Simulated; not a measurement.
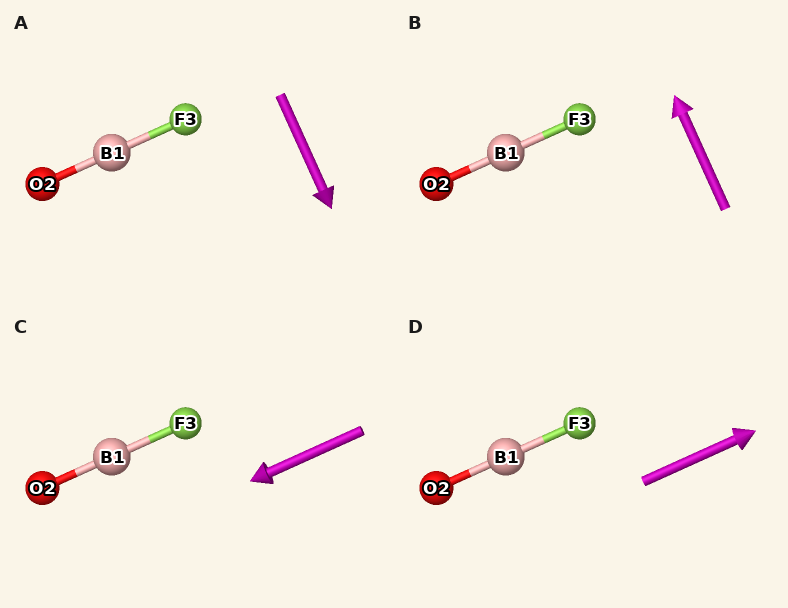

The same molecule four times, each with an arrow. Computed geometry: PBE0-D4/def2-TZVP optimisation. Properties computed with RKS PBE0-D4/def2-TZVP.

> Which arrow points along the dipole moment, from the negative to the positive end?

D. The dipole moment is 2.15 D; it points from the side of O2 to the side of F3 (the outermost atoms at the two ends).

The PBE0-D4/def2-TZVP relaxation behind this (3 atoms in its input) took 4.3 s of wall time on 4 threads of Arm Neoverse N1. The host was shared, so the time is rough. The program was a development build.
